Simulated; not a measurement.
## C$_{2}$H$_{7}$FN$_{2}$Si: nudged elastic band (part 2 of 2)

C$_{2}$H$_{7}$FN$_{2}$Si; RKS BLYP-D4/6-31G*. It belongs to a series of runs on one base structure; here: band between the two ends.

Geometry of the input (Å):
```
C  0.5345  -1.8286  0.8501
C  0.3925  -0.4125  0.3308
F  1.0725  0.4545  1.2777
N  0.7399  -0.1153  -1.0503
Si -0.7978  0.5874  -0.7221
N  -1.0212  2.2669  -0.4060
H  1.6026  -2.1156  0.8852
H  0.0043  -2.5341  0.1922
H  0.1238  -1.9133  1.8688
H  1.6989  -0.0269  -1.3991
H  -1.9610  0.1354  -1.5390
H  -1.9143  2.7283  -0.5720
H  -0.4544  2.7390  0.2986
```

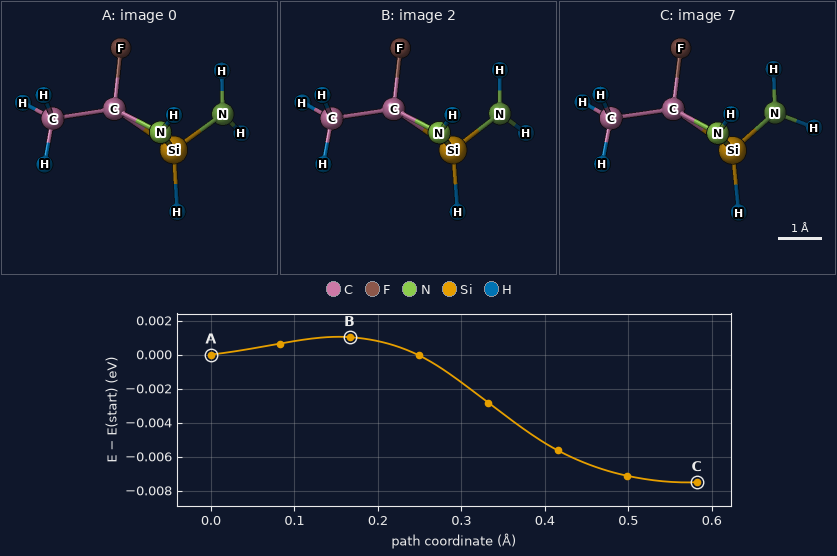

Fig. 1: Images of the last band (counted from 0; ball-and-stick, seen at a tilt) above the energy along the path; the line is a cubic interpolation that uses the forces. The highest image is number 2, 0.001 eV above the start and 0.009 eV above the end; the end lies 0.008 eV below the start. The path is 0.58 Å long. The band converged in 17 iterations.

```
Total energy: -15759.72601406 eV, -579.1592486907 hartree
Atom 0 at     0.546818    -1.825710     0.850089 Å, force     0.001110    -0.003290    -0.000541 eV/Å
Atom 1 at     0.395188    -0.413381     0.323091 Å, force    -0.006813    -0.000692     0.019247 eV/Å
Atom 2 at     1.083112     0.461746     1.257991 Å, force    -0.000521    -0.001856    -0.001386 eV/Å
Atom 3 at     0.726865    -0.124013    -1.063056 Å, force     0.003688     0.001823    -0.015185 eV/Å
Atom 4 at    -0.811120     0.577592    -0.714096 Å, force    -0.001096     0.007083    -0.001332 eV/Å
Atom 5 at    -1.064580     2.233901    -0.330650 Å, force     0.000585     0.022684     0.016177 eV/Å
Atom 6 at     1.616109    -2.109194     0.874119 Å, force     0.000611     0.000935    -0.000295 eV/Å
Atom 7 at     0.011216    -2.536525     0.202589 Å, force    -0.000240     0.000412     0.000298 eV/Å
Atom 8 at     0.148174    -1.905554     1.873990 Å, force    -0.000579     0.000976    -0.000112 eV/Å
Atom 9 at     1.684635    -0.027240    -1.414047 Å, force     0.002512    -0.002042    -0.004476 eV/Å
Atom 10 at    -1.971539     0.133532    -1.537358 Å, force     0.000153    -0.002100    -0.000274 eV/Å
Atom 11 at    -1.862728     2.775953    -0.654317 Å, force     0.002569    -0.015666    -0.007981 eV/Å
Atom 12 at    -0.481750     2.724091     0.346554 Å, force    -0.001982    -0.008267    -0.004139 eV/Å
Dipole moment:    -0.181043     0.222037    -0.141684 e Å
this run last wrote the band of iteration 17 to [file]
```

### The last band as extended XYZ (Å, eV, eV/Å)
```
13
Properties=species:S:1:pos:R:3:forces:R:3 image=0 energy=-15759.72673
C     0.5345   -1.8286    0.8501    0.0006  -0.0019   0.0021
C     0.3925   -0.4125    0.3308   -0.0028   0.0000   0.0057
F     1.0725    0.4545    1.2777   -0.0005  -0.0019  -0.0046
N     0.7399   -0.1153   -1.0503   -0.0081   0.0046   0.0055
Si   -0.7978    0.5874   -0.7221    0.0005  -0.0059  -0.0007
N    -1.0212    2.2669   -0.4060    0.0031   0.0032  -0.0064
H     1.6026   -2.1156    0.8852    0.0004   0.0003  -0.0011
H     0.0043   -2.5341    0.1922   -0.0004   0.0008  -0.0002
H     0.1238   -1.9133    1.8688   -0.0001  -0.0011  -0.0004
H     1.6989   -0.0269   -1.3991    0.0105  -0.0001  -0.0044
H    -1.9610    0.1354   -1.5390    0.0003   0.0019   0.0011
H    -1.9143    2.7283   -0.5720   -0.0039  -0.0001   0.0022
H    -0.4544    2.7390    0.2986    0.0003   0.0001   0.0014
13
Properties=species:S:1:pos:R:3:forces:R:3 image=1 energy=-15759.72608
C     0.5405   -1.8264    0.8513   -0.0009   0.0002   0.0022
C     0.3931   -0.4130    0.3261    0.0027   0.0021  -0.0028
F     1.0774    0.4596    1.2656   -0.0006  -0.0023   0.0007
N     0.7332   -0.1217   -1.0583   -0.0022  -0.0010   0.0030
Si   -0.8034    0.5834   -0.7205    0.0021   0.0050  -0.0030
N    -1.0361    2.2531   -0.3726    0.0065  -0.0019  -0.0029
H     1.6095   -2.1106    0.8812   -0.0002  -0.0005  -0.0004
H     0.0081   -2.5358    0.1996   -0.0008  -0.0005  -0.0006
H     0.1359   -1.9075    1.8728    0.0002  -0.0005  -0.0010
H     1.6917   -0.0323   -1.4093   -0.0012   0.0011   0.0020
H    -1.9646    0.1387   -1.5433   -0.0004  -0.0013   0.0010
H    -1.8910    2.7515   -0.6120   -0.0037  -0.0032   0.0047
H    -0.4739    2.7262    0.3341   -0.0016   0.0029  -0.0030
13
Properties=species:S:1:pos:R:3:forces:R:3 image=2 energy=-15759.72570
C     0.5468   -1.8257    0.8501    0.0011  -0.0033  -0.0005
C     0.3952   -0.4134    0.3231   -0.0068  -0.0007   0.0192
F     1.0831    0.4617    1.2580   -0.0005  -0.0019  -0.0014
N     0.7269   -0.1240   -1.0631    0.0037   0.0018  -0.0152
Si   -0.8111    0.5776   -0.7141   -0.0011   0.0071  -0.0013
N    -1.0646    2.2339   -0.3306    0.0006   0.0227   0.0162
H     1.6161   -2.1092    0.8741    0.0006   0.0009  -0.0003
H     0.0112   -2.5365    0.2026   -0.0002   0.0004   0.0003
H     0.1482   -1.9056    1.8740   -0.0006   0.0010  -0.0001
H     1.6846   -0.0272   -1.4140    0.0025  -0.0020  -0.0045
H    -1.9715    0.1335   -1.5374    0.0002  -0.0021  -0.0003
H    -1.8627    2.7760   -0.6543    0.0026  -0.0157  -0.0080
H    -0.4818    2.7241    0.3466   -0.0020  -0.0083  -0.0041
13
Properties=species:S:1:pos:R:3:forces:R:3 image=3 energy=-15759.72677
C     0.5515   -1.8231    0.8513    0.0044   0.0063   0.0006
C     0.3964   -0.4127    0.3194   -0.0240  -0.0179  -0.0088
F     1.0901    0.4673    1.2433    0.0093   0.0068   0.0053
N     0.7173   -0.1322   -1.0728    0.0004   0.0214  -0.0089
Si   -0.8201    0.5718   -0.7103    0.0080   0.0065   0.0084
N    -1.0918    2.2160   -0.2885   -0.0006  -0.0074   0.0227
H     1.6209   -2.1068    0.8687    0.0004   0.0013   0.0006
H     0.0112   -2.5362    0.2103   -0.0007   0.0011  -0.0006
H     0.1597   -1.8986    1.8781   -0.0004   0.0009   0.0009
H     1.6741   -0.0164   -1.4217   -0.0004  -0.0098  -0.0021
H    -1.9810    0.1302   -1.5331   -0.0010  -0.0049   0.0000
H    -1.8271    2.7942   -0.6891    0.0172  -0.0041  -0.0120
H    -0.4807    2.7116    0.3592   -0.0125  -0.0002  -0.0061
13
Properties=species:S:1:pos:R:3:forces:R:3 image=4 energy=-15759.72956
C     0.5553   -1.8215    0.8468    0.0042   0.0051  -0.0045
C     0.3981   -0.4114    0.3145   -0.0077  -0.0076  -0.0126
F     1.1030    0.4681    1.2304    0.0058   0.0061   0.0062
N     0.7052   -0.1322   -1.0811   -0.0043   0.0127  -0.0017
Si   -0.8305    0.5708   -0.7007    0.0083  -0.0007   0.0036
N    -1.1197    2.2034   -0.2417   -0.0038  -0.0115   0.0284
H     1.6241   -2.1079    0.8542   -0.0039   0.0048  -0.0008
H     0.0067   -2.5340    0.2123    0.0000  -0.0003  -0.0004
H     0.1733   -1.8940    1.8774   -0.0012  -0.0001   0.0033
H     1.6590   -0.0172   -1.4381   -0.0029  -0.0067  -0.0015
H    -1.9939    0.1292   -1.5194   -0.0023  -0.0036   0.0022
H    -1.7835    2.8130   -0.7150    0.0222   0.0026  -0.0171
H    -0.4767    2.6988    0.3753   -0.0145  -0.0008  -0.0051
13
Properties=species:S:1:pos:R:3:forces:R:3 image=5 energy=-15759.73236
C     0.5511   -1.8175    0.8493   -0.0007  -0.0004  -0.0045
C     0.3965   -0.4074    0.3162   -0.0038  -0.0005  -0.0045
F     1.0934    0.4725    1.2379    0.0027   0.0042   0.0021
N     0.7111   -0.1272   -1.0765   -0.0039   0.0034  -0.0018
Si   -0.8319    0.5676   -0.7047    0.0052  -0.0026   0.0027
N    -1.1484    2.1903   -0.2203   -0.0066   0.0029   0.0154
H     1.6200   -2.1023    0.8647    0.0004   0.0025  -0.0003
H     0.0081   -2.5305    0.2106    0.0018   0.0016   0.0008
H     0.1613   -1.8908    1.8770   -0.0003   0.0014   0.0014
H     1.6666   -0.0118   -1.4284   -0.0024  -0.0016  -0.0013
H    -1.9828    0.1200   -1.5372   -0.0024  -0.0025   0.0007
H    -1.7312    2.8241   -0.7650    0.0161  -0.0012  -0.0143
H    -0.4937    2.6782    0.3914   -0.0060  -0.0071   0.0035
13
Properties=species:S:1:pos:R:3:forces:R:3 image=6 energy=-15759.73385
C     0.5474   -1.8136    0.8523   -0.0001   0.0009   0.0008
C     0.3925   -0.4055    0.3147    0.0007  -0.0002  -0.0048
F     1.0858    0.4789    1.2351   -0.0003   0.0002  -0.0020
N     0.7100   -0.1307   -1.0785    0.0013   0.0056   0.0037
Si   -0.8360    0.5642   -0.7103   -0.0010  -0.0069  -0.0007
N    -1.1643    2.1813   -0.2079   -0.0056   0.0015   0.0013
H     1.6166   -2.0968    0.8704    0.0000   0.0017   0.0007
H     0.0067   -2.5289    0.2141    0.0008   0.0012   0.0008
H     0.1555   -1.8843    1.8794   -0.0006   0.0000   0.0010
H     1.6671   -0.0003   -1.4209   -0.0013  -0.0019  -0.0025
H    -1.9782    0.1146   -1.5530   -0.0011  -0.0004  -0.0001
H    -1.6740    2.8370   -0.7993    0.0067   0.0030  -0.0027
H    -0.5086    2.6492    0.4190    0.0005  -0.0048   0.0044
13
Properties=species:S:1:pos:R:3:forces:R:3 image=7 energy=-15759.73423
C     0.5457   -1.8069    0.8556    0.0008   0.0003   0.0014
C     0.3884   -0.4029    0.3084    0.0028  -0.0059   0.0030
F     1.0777    0.4890    1.2251    0.0009   0.0008   0.0011
N     0.7062   -0.1347   -1.0854    0.0011  -0.0008   0.0007
Si   -0.8425    0.5593   -0.7196   -0.0053   0.0054  -0.0048
N    -1.1737    2.1713   -0.1980    0.0047  -0.0009   0.0002
H     1.6162   -2.0849    0.8822   -0.0009  -0.0003  -0.0003
H     0.0122   -2.5283    0.2185    0.0002   0.0008   0.0008
H     0.1477   -1.8727    1.8807    0.0006  -0.0004  -0.0015
H     1.6632    0.0044   -1.4243   -0.0003   0.0008  -0.0001
H    -1.9787    0.1095   -1.5697   -0.0011   0.0007  -0.0002
H    -1.6249    2.8525   -0.8086   -0.0007  -0.0015   0.0007
H    -0.5171    2.6096    0.4502   -0.0028   0.0010  -0.0009
```

### Key numbers

```csv
quantity,value
outcome,converged
"highest image above the start",0.001 eV
"highest image above the end",0.009 eV
wall time,5.7 min (CPU time 11 min)
peak memory,0.17 GiB
```

Whether the highest image is a saddle point, and of what order, was not checked.

Hardware: 2 threads of Intel Xeon Platinum 8259CL (Skylake/Cascade Lake). The host was shared with other jobs. The program was a development build.
